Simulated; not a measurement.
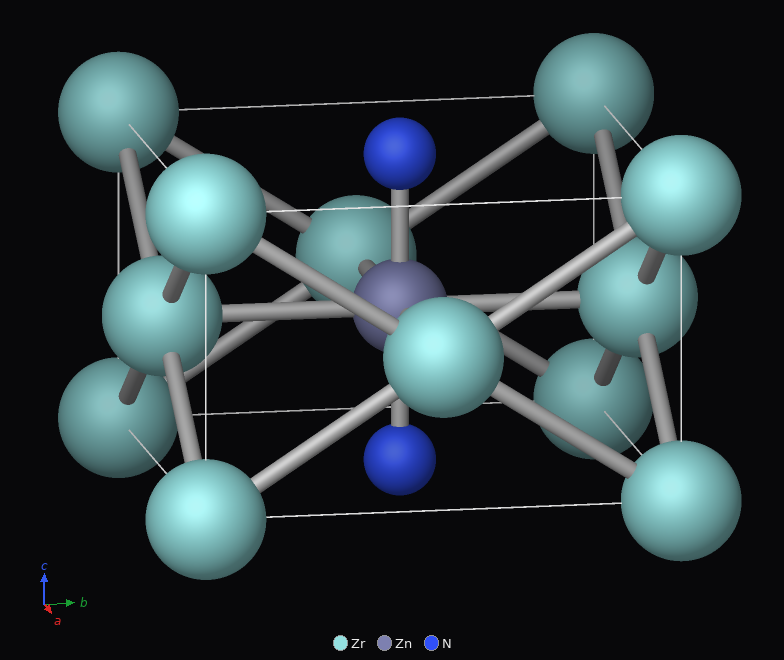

We look at a ball-and-stick model of the crystal slightly off an axis. Atoms at the boundary of the conventional unit cell (the box) are drawn once for each face, edge or corner they touch. Cell: a = 5.40 Å, b = 5.40 Å, c = 3.49 Å, α = 90.00°, β = 90.00°, γ = 90.00°.

The cell started as a random cell made by a generator, so it need not be a real form of the compound. Earlier steps of the study may have refined or changed the cell and positions. It was run through an electronic-structure code as a DFT input.

**Characterise what is shown.**

The structure is one of Zr3ZnN. Space group: P4/mmm (No. 123). Lattice: primitive tetragonal. With Z = 1, the cell contains 3 Zr, 1 Zn, 1 N. By contacts within bonding range, the coordination numbers are Zr 6 to 8 (mean 6.7), Zn 6 and N 2. Not all metal-metal contacts are counted.

Electronic-structure method: DFT PBE, scalar-relativistic, plane waves, PAW. Parameters: 420 eV cutoff, 8×8×12 k-mesh, Gaussian smearing of 0.1 eV, no spin polarisation.

**Is it conducting or gapped at this level?**

A metal: bands cross the Fermi level.

**Give the Bader charge of each element.**

Zr +0.11 to +0.42 e; Zn +0.24 e; N -1.19 e.

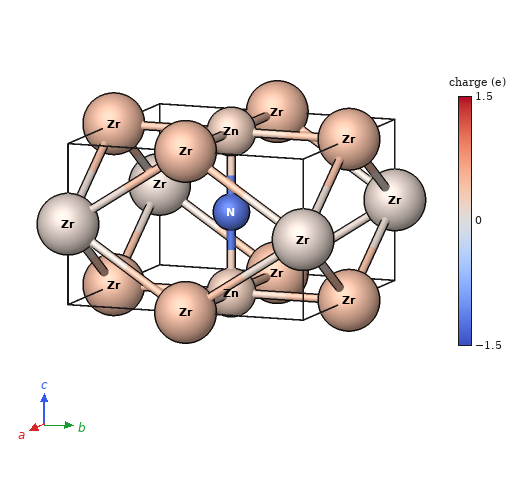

The atoms coloured by those charges. The run's cell of 5 atoms is drawn, so axes and origin can differ from the first picture.

**Are forces and stress small enough to call this relaxed?**

Yes. All forces vanish to within 0.01 eV/Å. The pressure is 0.0 GPa, close to zero.

The PBE single point behind this (5 atoms in its input) took 2.3 min on one thread of Intel Xeon at 2.7 GHz, with a peak memory of 0.72 GiB. Command: `dft run input.yaml --threads 1 --pin off --max-ram 2560MiB --backend cpu --events-out ev --progress --plain --runs-dir out`. The host was shared with other jobs. The program was a development build.
